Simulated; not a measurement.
**Run report: SiNH$_{6}$Cl, molecular dynamics (part 1 of 3)**

The run: molecular dynamics of SiNH$_{6}$Cl. Method and program: RKS PBE/def2-SVP.

It belongs to a series of runs on one base structure; here: dynamics from the highest image of the converged band.

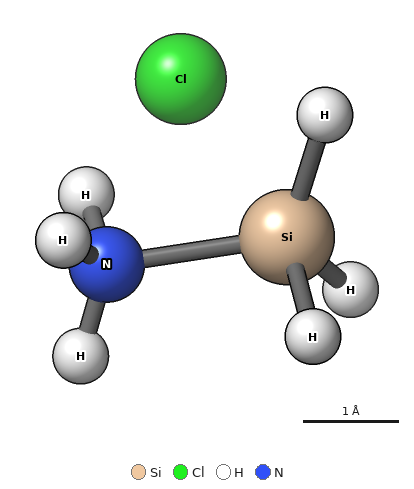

Figure 1. The starting structure (ball-and-stick view, seen at a tilt). Bond lengths as drawn: H–N 1.03 to 1.11 Å, H–Si 1.49 to 1.53 Å and N–Si 1.92 Å.

The input
```yaml
crystal:
  periodic: [false, false, false]
  atoms:
    - { symbol: Si, position_ang: [-0.279821, 0.065615, -0.0871] }
    - { symbol: Cl, position_ang: [0.215816, 0.560281, 2.516771] }
    - { symbol: H, position_ang: [0.720112, -1.018836, 0.131073] }
    - { symbol: H, position_ang: [0.089915, 1.502962, -0.230978] }
    - { symbol: H, position_ang: [-0.907333, -0.285666, -1.43463] }
    - { symbol: "N", position_ang: [-1.902434, -0.185693, 0.902482] }
    - { symbol: H, position_ang: [-2.241274, -1.15987, 0.892845] }
    - { symbol: H, position_ang: [-2.673496, 0.430475, 0.602399] }
    - { symbol: H, position_ang: [-1.471984, 0.090731, 1.882139] }
basis:
  gaussian: { orbitals: def2-SVP }
hamiltonian:
  xc: pbe
md:
  timestep: 0.5
  n_steps: 200
  ensemble: nve
  temperature: 300.0
  initial_velocities: maxwell_boltzmann
  seed: 8483
```

Hardware: 1 thread of Intel Xeon (Granite Rapids), 32 GiB of memory available, shared host.

Launched with:
```bash
dft run input.yaml --threads 1 --pin off --max-ram 2048MiB --backend cpu --events-out ev --progress --plain --runs-dir out
```

Log
```
Engine: dft, x86_64-unknown-linux-gnu
Functional definition: PBE
  parameter kappa = 0.804
  parameter beta = 0.06672455060314922
  exchange = pbe_x(kappa = kappa, mu = beta*pi^2/3)
  correlation = pbe_c(beta = beta)
911 factors; their error is unknown
mean field evaluation 1: about -21964.5994 eV, gradient 4.9e1 eV
mean field evaluation 2: about -21956.7197 eV, gradient 7.6e1 eV
mean field evaluation 4: about -21969.4327 eV, gradient 3.8e0 eV
mean field evaluation 8: about -21969.4715 eV, gradient 3.2e-2 eV
mean field evaluation 16: about -21969.4107 eV, gradient 2.1e-5 eV
mean field -21969.41068205 eV, -807.3609511638 hartree, gradient 2.1e-5 eV, S^2 0.000000; 0 other end points of the search recorded, 0 dependent functions left out
the calculation of the forces begins
reference -21969.41071329 eV, -807.3609523121 hartree; 22, 22 occupied and 58, 58 virtual orbitals, 911 factors
md step     0: t =     0.00 fs  T =   300.0 K  F+E_penalty+E_count = -21969.41068205 eV  E_kin = 0.271446 eV  conserved = -21969.13923605 eV  (25 SCF iters)
these checks for a lower state are left out or cut short: starts, cluster_reference, orbital_swaps, neighbouring_geometries, increment
911 factors; their error is unknown
mean field -21969.40372969 eV, -807.3606956695 hartree, gradient 7.4e-6 eV, S^2 0.000000; 0 other end points of the search recorded, 0 dependent functions left out
the calculation of the forces begins
reference -21969.40376094 eV, -807.3606968179 hartree; 22, 22 occupied and 58, 58 virtual orbitals, 911 factors
md step     1: t =     0.50 fs  T =   292.5 K  F+E_penalty+E_count = -21969.40372969 eV  E_kin = 0.264637 eV  conserved = -21969.13909314 eV  (28 SCF iters)
[... from here on the SCF iterations and repeated set-up lines of each step are left out, up to the last step ...]
md step     2: t =     1.00 fs  T =   271.3 K  F+E_penalty+E_count = -21969.38432314 eV  E_kin = 0.245488 eV  conserved = -21969.13883560 eV  (28 SCF iters)
md step     3: t =     1.50 fs  T =   240.7 K  F+E_penalty+E_count = -21969.35631531 eV  E_kin = 0.217796 eV  conserved = -21969.13851970 eV  (28 SCF iters)
md step     4: t =     2.00 fs  T =   205.9 K  F+E_penalty+E_count = -21969.32453973 eV  E_kin = 0.186335 eV  conserved = -21969.13820443 eV  (28 SCF iters)
md step     5: t =     2.50 fs  T =   172.4 K  F+E_penalty+E_count = -21969.29388601 eV  E_kin = 0.155947 eV  conserved = -21969.13793935 eV  (29 SCF iters)
md step     6: t =     3.00 fs  T =   144.5 K  F+E_penalty+E_count = -21969.26850759 eV  E_kin = 0.130751 eV  conserved = -21969.13775654 eV  (29 SCF iters)
md step     7: t =     3.50 fs  T =   125.6 K  F+E_penalty+E_count = -21969.25129386 eV  E_kin = 0.113626 eV  conserved = -21969.13766792 eV  (28 SCF iters)
md step     8: t =     4.00 fs  T =   117.2 K  F+E_penalty+E_count = -21969.24366645 eV  E_kin = 0.106000 eV  conserved = -21969.13766617 eV  (29 SCF iters)
md step     9: t =     4.50 fs  T =   119.3 K  F+E_penalty+E_count = -21969.24567028 eV  E_kin = 0.107937 eV  conserved = -21969.13773346 eV  (29 SCF iters)
md step    10: t =     5.00 fs  T =   130.8 K  F+E_penalty+E_count = -21969.25623997 eV  E_kin = 0.118390 eV  conserved = -21969.13785016 eV  (29 SCF iters)
md step    11: t =     5.50 fs  T =   149.8 K  F+E_penalty+E_count = -21969.27350484 eV  E_kin = 0.135503 eV  conserved = -21969.13800153 eV  (29 SCF iters)
md step    12: t =     6.00 fs  T =   173.4 K  F+E_penalty+E_count = -21969.29503160 eV  E_kin = 0.156852 eV  conserved = -21969.13817930 eV  (29 SCF iters)
md step    13: t =     6.50 fs  T =   198.5 K  F+E_penalty+E_count = -21969.31797869 eV  E_kin = 0.179601 eV  conserved = -21969.13837818 eV  (29 SCF iters)
md step    14: t =     7.00 fs  T =   221.7 K  F+E_penalty+E_count = -21969.33920930 eV  E_kin = 0.200620 eV  conserved = -21969.13858937 eV  (29 SCF iters)
md step    15: t =     7.50 fs  T =   239.5 K  F+E_penalty+E_count = -21969.35545516 eV  E_kin = 0.216660 eV  conserved = -21969.13879519 eV  (29 SCF iters)
md step    16: t =     8.00 fs  T =   248.3 K  F+E_penalty+E_count = -21969.36362135 eV  E_kin = 0.224657 eV  conserved = -21969.13896478 eV  (29 SCF iters)
md step    17: t =     8.50 fs  T =   245.6 K  F+E_penalty+E_count = -21969.36128491 eV  E_kin = 0.222231 eV  conserved = -21969.13905403 eV  (26 SCF iters)
md step    18: t =     9.00 fs  T =   230.3 K  F+E_penalty+E_count = -21969.34736344 eV  E_kin = 0.208345 eV  conserved = -21969.13901831 eV  (29 SCF iters)
md step    19: t =     9.50 fs  T =   203.3 K  F+E_penalty+E_count = -21969.32279092 eV  E_kin = 0.183965 eV  conserved = -21969.13882584 eV  (29 SCF iters)
md step    20: t =    10.00 fs  T =   168.5 K  F+E_penalty+E_count = -21969.29094261 eV  E_kin = 0.152460 eV  conserved = -21969.13848307 eV  (29 SCF iters)
md step    21: t =    10.50 fs  T =   132.0 K  F+E_penalty+E_count = -21969.25746490 eV  E_kin = 0.119414 eV  conserved = -21969.13805136 eV  (29 SCF iters)
md step    22: t =    11.00 fs  T =   101.3 K  F+E_penalty+E_count = -21969.22927706 eV  E_kin = 0.091634 eV  conserved = -21969.13764278 eV  (29 SCF iters)
md step    23: t =    11.50 fs  T =    83.4 K  F+E_penalty+E_count = -21969.21282614 eV  E_kin = 0.075439 eV  conserved = -21969.13738740 eV  (28 SCF iters)
md step    24: t =    12.00 fs  T =    82.6 K  F+E_penalty+E_count = -21969.21210672 eV  E_kin = 0.074727 eV  conserved = -21969.13737947 eV  (28 SCF iters)
md step    25: t =    12.50 fs  T =    99.0 K  F+E_penalty+E_count = -21969.22724277 eV  E_kin = 0.089611 eV  conserved = -21969.13763220 eV  (28 SCF iters)
md step    26: t =    13.00 fs  T =   128.5 K  F+E_penalty+E_count = -21969.25429523 eV  E_kin = 0.116226 eV  conserved = -21969.13806951 eV  (28 SCF iters)
md step    27: t =    13.50 fs  T =   163.4 K  F+E_penalty+E_count = -21969.28641760 eV  E_kin = 0.147858 eV  conserved = -21969.13855959 eV  (28 SCF iters)
md step    28: t =    14.00 fs  T =   195.5 K  F+E_penalty+E_count = -21969.31586766 eV  E_kin = 0.176899 eV  conserved = -21969.13896846 eV  (28 SCF iters)
md step    29: t =    14.50 fs  T =   217.6 K  F+E_penalty+E_count = -21969.33608242 eV  E_kin = 0.196880 eV  conserved = -21969.13920241 eV  (28 SCF iters)
md step    30: t =    15.00 fs  T =   225.4 K  F+E_penalty+E_count = -21969.34316040 eV  E_kin = 0.203934 eV  conserved = -21969.13922666 eV  (28 SCF iters)
md step    31: t =    15.50 fs  T =   218.2 K  F+E_penalty+E_count = -21969.33645192 eV  E_kin = 0.197391 eV  conserved = -21969.13906063 eV  (28 SCF iters)
md step    32: t =    16.00 fs  T =   198.4 K  F+E_penalty+E_count = -21969.31829123 eV  E_kin = 0.179525 eV  conserved = -21969.13876619 eV  (28 SCF iters)
md step    33: t =    16.50 fs  T =   170.9 K  F+E_penalty+E_count = -21969.29306482 eV  E_kin = 0.154638 eV  conserved = -21969.13842672 eV  (28 SCF iters)
md step    34: t =    17.00 fs  T =   141.2 K  F+E_penalty+E_count = -21969.26591271 eV  E_kin = 0.127785 eV  conserved = -21969.13812735 eV  (28 SCF iters)
md step    35: t =    17.50 fs  T =   114.4 K  F+E_penalty+E_count = -21969.24141277 eV  E_kin = 0.103485 eV  conserved = -21969.13792782 eV  (29 SCF iters)
md step    36: t =    18.00 fs  T =    93.7 K  F+E_penalty+E_count = -21969.22264642 eV  E_kin = 0.084800 eV  conserved = -21969.13784594 eV  (26 SCF iters)
md step    37: t =    18.50 fs  T =    80.7 K  F+E_penalty+E_count = -21969.21091018 eV  E_kin = 0.073054 eV  conserved = -21969.13785618 eV  (29 SCF iters)
md step    38: t =    19.00 fs  T =    75.3 K  F+E_penalty+E_count = -21969.20607357 eV  E_kin = 0.068162 eV  conserved = -21969.13791143 eV  (29 SCF iters)
md step    39: t =    19.50 fs  T =    76.6 K  F+E_penalty+E_count = -21969.20728158 eV  E_kin = 0.069313 eV  conserved = -21969.13796877 eV  (29 SCF iters)
md step    40: t =    20.00 fs  T =    83.5 K  F+E_penalty+E_count = -21969.21360415 eV  E_kin = 0.075595 eV  conserved = -21969.13800879 eV  (29 SCF iters)
md step    41: t =    20.50 fs  T =    95.4 K  F+E_penalty+E_count = -21969.22434524 eV  E_kin = 0.086307 eV  conserved = -21969.13803846 eV  (28 SCF iters)
md step    42: t =    21.00 fs  T =   111.5 K  F+E_penalty+E_count = -21969.23895709 eV  E_kin = 0.100876 eV  conserved = -21969.13808157 eV  (29 SCF iters)
md step    43: t =    21.50 fs  T =   131.0 K  F+E_penalty+E_count = -21969.25669876 eV  E_kin = 0.118536 eV  conserved = -21969.13816294 eV  (29 SCF iters)
md step    44: t =    22.00 fs  T =   152.5 K  F+E_penalty+E_count = -21969.27626948 eV  E_kin = 0.137974 eV  conserved = -21969.13829588 eV  (29 SCF iters)
md step    45: t =    22.50 fs  T =   173.7 K  F+E_penalty+E_count = -21969.29562346 eV  E_kin = 0.157150 eV  conserved = -21969.13847311 eV  (29 SCF iters)
md step    46: t =    23.00 fs  T =   191.7 K  F+E_penalty+E_count = -21969.31209210 eV  E_kin = 0.173425 eV  conserved = -21969.13866700 eV  (29 SCF iters)
md step    47: t =    23.50 fs  T =   203.3 K  F+E_penalty+E_count = -21969.32281908 eV  E_kin = 0.183984 eV  conserved = -21969.13883541 eV  (29 SCF iters)
md step    48: t =    24.00 fs  T =   206.1 K  F+E_penalty+E_count = -21969.32541740 eV  E_kin = 0.186486 eV  conserved = -21969.13893146 eV  (29 SCF iters)
md step    49: t =    24.50 fs  T =   198.7 K  F+E_penalty+E_count = -21969.31868903 eV  E_kin = 0.179774 eV  conserved = -21969.13891550 eV  (28 SCF iters)
md step    50: t =    25.00 fs  T =   181.7 K  F+E_penalty+E_count = -21969.30321117 eV  E_kin = 0.164441 eV  conserved = -21969.13877011 eV  (28 SCF iters)
md step    51: t =    25.50 fs  T =   158.1 K  F+E_penalty+E_count = -21969.28157232 eV  E_kin = 0.143061 eV  conserved = -21969.13851129 eV  (28 SCF iters)
md step    52: t =    26.00 fs  T =   132.5 K  F+E_penalty+E_count = -21969.25808496 eV  E_kin = 0.119892 eV  conserved = -21969.13819308 eV  (27 SCF iters)
md step    53: t =    26.50 fs  T =   110.6 K  F+E_penalty+E_count = -21969.23792730 eV  E_kin = 0.100031 eV  conserved = -21969.13789592 eV  (27 SCF iters)
md step    54: t =    27.00 fs  T =    97.5 K  F+E_penalty+E_count = -21969.22589945 eV  E_kin = 0.088200 eV  conserved = -21969.13769986 eV  (28 SCF iters)
md step    55: t =    27.50 fs  T =    96.7 K  F+E_penalty+E_count = -21969.22519099 eV  E_kin = 0.087535 eV  conserved = -21969.13765571 eV  (25 SCF iters)
md step    56: t =    28.00 fs  T =   109.2 K  F+E_penalty+E_count = -21969.23658594 eV  E_kin = 0.098816 eV  conserved = -21969.13777039 eV  (27 SCF iters)
md step    57: t =    28.50 fs  T =   133.0 K  F+E_penalty+E_count = -21969.25832423 eV  E_kin = 0.120311 eV  conserved = -21969.13801317 eV  (27 SCF iters)
md step    58: t =    29.00 fs  T =   163.8 K  F+E_penalty+E_count = -21969.28655268 eV  E_kin = 0.148223 eV  conserved = -21969.13832950 eV  (27 SCF iters)
md step    59: t =    29.50 fs  T =   196.2 K  F+E_penalty+E_count = -21969.31616534 eV  E_kin = 0.177512 eV  conserved = -21969.13865328 eV  (27 SCF iters)
md step    60: t =    30.00 fs  T =   224.3 K  F+E_penalty+E_count = -21969.34185022 eV  E_kin = 0.202933 eV  conserved = -21969.13891680 eV  (27 SCF iters)
md step    61: t =    30.50 fs  T =   243.3 K  F+E_penalty+E_count = -21969.35916886 eV  E_kin = 0.220103 eV  conserved = -21969.13906591 eV  (28 SCF iters)
md step    62: t =    31.00 fs  T =   250.2 K  F+E_penalty+E_count = -21969.36542432 eV  E_kin = 0.226346 eV  conserved = -21969.13907844 eV  (28 SCF iters)
md step    63: t =    31.50 fs  T =   244.4 K  F+E_penalty+E_count = -21969.36005960 eV  E_kin = 0.221094 eV  conserved = -21969.13896569 eV  (29 SCF iters)
md step    64: t =    32.00 fs  T =   227.4 K  F+E_penalty+E_count = -21969.34452030 eV  E_kin = 0.205757 eV  conserved = -21969.13876342 eV  (29 SCF iters)
md step    65: t =    32.50 fs  T =   202.5 K  F+E_penalty+E_count = -21969.32173168 eV  E_kin = 0.183217 eV  conserved = -21969.13851474 eV  (29 SCF iters)
md step    66: t =    33.00 fs  T =   173.7 K  F+E_penalty+E_count = -21969.29545040 eV  E_kin = 0.157195 eV  conserved = -21969.13825568 eV  (29 SCF iters)
md step    67: t =    33.50 fs  T =   145.5 K  F+E_penalty+E_count = -21969.26968441 eV  E_kin = 0.131671 eV  conserved = -21969.13801387 eV  (29 SCF iters)
md step    68: t =    34.00 fs  T =   122.0 K  F+E_penalty+E_count = -21969.24822650 eV  E_kin = 0.110414 eV  conserved = -21969.13781234 eV  (29 SCF iters)
md step    69: t =    34.50 fs  T =   106.8 K  F+E_penalty+E_count = -21969.23426494 eV  E_kin = 0.096594 eV  conserved = -21969.13767139 eV  (29 SCF iters)
md step    70: t =    35.00 fs  T =   102.1 K  F+E_penalty+E_count = -21969.23003469 eV  E_kin = 0.092425 eV  conserved = -21969.13761012 eV  (30 SCF iters)
md step    71: t =    35.50 fs  T =   109.3 K  F+E_penalty+E_count = -21969.23650397 eV  E_kin = 0.098861 eV  conserved = -21969.13764303 eV  (30 SCF iters)
md step    72: t =    36.00 fs  T =   127.5 K  F+E_penalty+E_count = -21969.25314185 eV  E_kin = 0.115365 eV  conserved = -21969.13777663 eV  (30 SCF iters)
md step    73: t =    36.50 fs  T =   154.5 K  F+E_penalty+E_count = -21969.27783401 eV  E_kin = 0.139831 eV  conserved = -21969.13800325 eV  (26 SCF iters)
md step    74: t =    37.00 fs  T =   186.5 K  F+E_penalty+E_count = -21969.30703195 eV  E_kin = 0.168735 eV  conserved = -21969.13829646 eV  (29 SCF iters)
md step    75: t =    37.50 fs  T =   218.4 K  F+E_penalty+E_count = -21969.33620379 eV  E_kin = 0.197595 eV  conserved = -21969.13860871 eV  (28 SCF iters)
md step    76: t =    38.00 fs  T =   245.0 K  F+E_penalty+E_count = -21969.36060363 eV  E_kin = 0.221726 eV  conserved = -21969.13887764 eV  (28 SCF iters)
md step    77: t =    38.50 fs  T =   262.2 K  F+E_penalty+E_count = -21969.37625548 eV  E_kin = 0.237214 eV  conserved = -21969.13904174 eV  (28 SCF iters)
md step    78: t =    39.00 fs  T =   267.3 K  F+E_penalty+E_count = -21969.38089325 eV  E_kin = 0.241830 eV  conserved = -21969.13906308 eV  (28 SCF iters)
md step    79: t =    39.50 fs  T =   260.3 K  F+E_penalty+E_count = -21969.37450244 eV  E_kin = 0.235554 eV  conserved = -21969.13894848 eV  (28 SCF iters)
md step    80: t =    40.00 fs  T =   243.6 K  F+E_penalty+E_count = -21969.35919282 eV  E_kin = 0.220448 eV  conserved = -21969.13874446 eV  (27 SCF iters)
md step    81: t =    40.50 fs  T =   221.0 K  F+E_penalty+E_count = -21969.33847240 eV  E_kin = 0.199964 eV  conserved = -21969.13850860 eV  (28 SCF iters)
md step    82: t =    41.00 fs  T =   196.8 K  F+E_penalty+E_count = -21969.31633435 eV  E_kin = 0.178053 eV  conserved = -21969.13828097 eV  (28 SCF iters)
md step    83: t =    41.50 fs  T =   175.2 K  F+E_penalty+E_count = -21969.29658627 eV  E_kin = 0.158505 eV  conserved = -21969.13808154 eV  (28 SCF iters)
md step    84: t =    42.00 fs  T =   159.8 K  F+E_penalty+E_count = -21969.28249075 eV  E_kin = 0.144562 eV  conserved = -21969.13792877 eV  (28 SCF iters)
md step    85: t =    42.50 fs  T =   153.2 K  F+E_penalty+E_count = -21969.27646000 eV  E_kin = 0.138607 eV  conserved = -21969.13785321 eV  (28 SCF iters)
md step    86: t =    43.00 fs  T =   156.6 K  F+E_penalty+E_count = -21969.27961617 eV  E_kin = 0.141732 eV  conserved = -21969.13788441 eV  (28 SCF iters)
md step    87: t =    43.50 fs  T =   169.5 K  F+E_penalty+E_count = -21969.29139104 eV  E_kin = 0.153367 eV  conserved = -21969.13802415 eV  (28 SCF iters)
md step    88: t =    44.00 fs  T =   189.3 K  F+E_penalty+E_count = -21969.30952902 eV  E_kin = 0.171294 eV  conserved = -21969.13823483 eV  (28 SCF iters)
md step    89: t =    44.50 fs  T =   212.4 K  F+E_penalty+E_count = -21969.33065331 eV  E_kin = 0.192198 eV  conserved = -21969.13845529 eV  (28 SCF iters)
md step    90: t =    45.00 fs  T =   234.9 K  F+E_penalty+E_count = -21969.35117328 eV  E_kin = 0.212542 eV  conserved = -21969.13863099 eV  (28 SCF iters)
md step    91: t =    45.50 fs  T =   253.5 K  F+E_penalty+E_count = -21969.36810643 eV  E_kin = 0.229370 eV  conserved = -21969.13873637 eV  (29 SCF iters)
md step    92: t =    46.00 fs  T =   266.0 K  F+E_penalty+E_count = -21969.37948829 eV  E_kin = 0.240711 eV  conserved = -21969.13877728 eV  (26 SCF iters)
md step    93: t =    46.50 fs  T =   271.4 K  F+E_penalty+E_count = -21969.38432224 eV  E_kin = 0.245543 eV  conserved = -21969.13877920 eV  (28 SCF iters)
md step    94: t =    47.00 fs  T =   269.1 K  F+E_penalty+E_count = -21969.38225450 eV  E_kin = 0.243490 eV  conserved = -21969.13876449 eV  (27 SCF iters)
md step    95: t =    47.50 fs  T =   259.2 K  F+E_penalty+E_count = -21969.37327527 eV  E_kin = 0.234538 eV  conserved = -21969.13873680 eV  (27 SCF iters)
md step    96: t =    48.00 fs  T =   242.1 K  F+E_penalty+E_count = -21969.35768959 eV  E_kin = 0.219012 eV  conserved = -21969.13867765 eV  (27 SCF iters)
md step    97: t =    48.50 fs  T =   218.7 K  F+E_penalty+E_count = -21969.33643564 eV  E_kin = 0.197886 eV  conserved = -21969.13854994 eV  (27 SCF iters)
md step    98: t =    49.00 fs  T =   191.5 K  F+E_penalty+E_count = -21969.31162034 eV  E_kin = 0.173293 eV  conserved = -21969.13832714 eV  (27 SCF iters)
md step    99: t =    49.50 fs  T =   164.5 K  F+E_penalty+E_count = -21969.28686959 eV  E_kin = 0.148846 eV  conserved = -21969.13802374 eV  (27 SCF iters)
md step   100: t =    50.00 fs  T =   142.9 K  F+E_penalty+E_count = -21969.26702666 eV  E_kin = 0.129313 eV  conserved = -21969.13771368 eV  (28 SCF iters)
md step   101: t =    50.50 fs  T =   132.0 K  F+E_penalty+E_count = -21969.25696761 eV  E_kin = 0.119460 eV  conserved = -21969.13750800 eV  (28 SCF iters)
md step   102: t =    51.00 fs  T =   135.3 K  F+E_penalty+E_count = -21969.25989493 eV  E_kin = 0.122399 eV  conserved = -21969.13749586 eV  (28 SCF iters)
md step   103: t =    51.50 fs  T =   152.9 K  F+E_penalty+E_count = -21969.27599249 eV  E_kin = 0.138304 eV  conserved = -21969.13768857 eV  (28 SCF iters)
md step   104: t =    52.00 fs  T =   181.5 K  F+E_penalty+E_count = -21969.30225195 eV  E_kin = 0.164237 eV  conserved = -21969.13801516 eV  (28 SCF iters)
md step   105: t =    52.50 fs  T =   215.7 K  F+E_penalty+E_count = -21969.33354512 eV  E_kin = 0.195176 eV  conserved = -21969.13836921 eV  (28 SCF iters)
md step   106: t =    53.00 fs  T =   249.3 K  F+E_penalty+E_count = -21969.36426192 eV  E_kin = 0.225597 eV  conserved = -21969.13866530 eV  (28 SCF iters)
```

Run time: the PBE/def2-SVP dynamics run behind this (9 atoms in its input) took 3.3 min on one thread of Intel Xeon 6975P-C (Granite Rapids). The machine was shared, and the program was a development build.
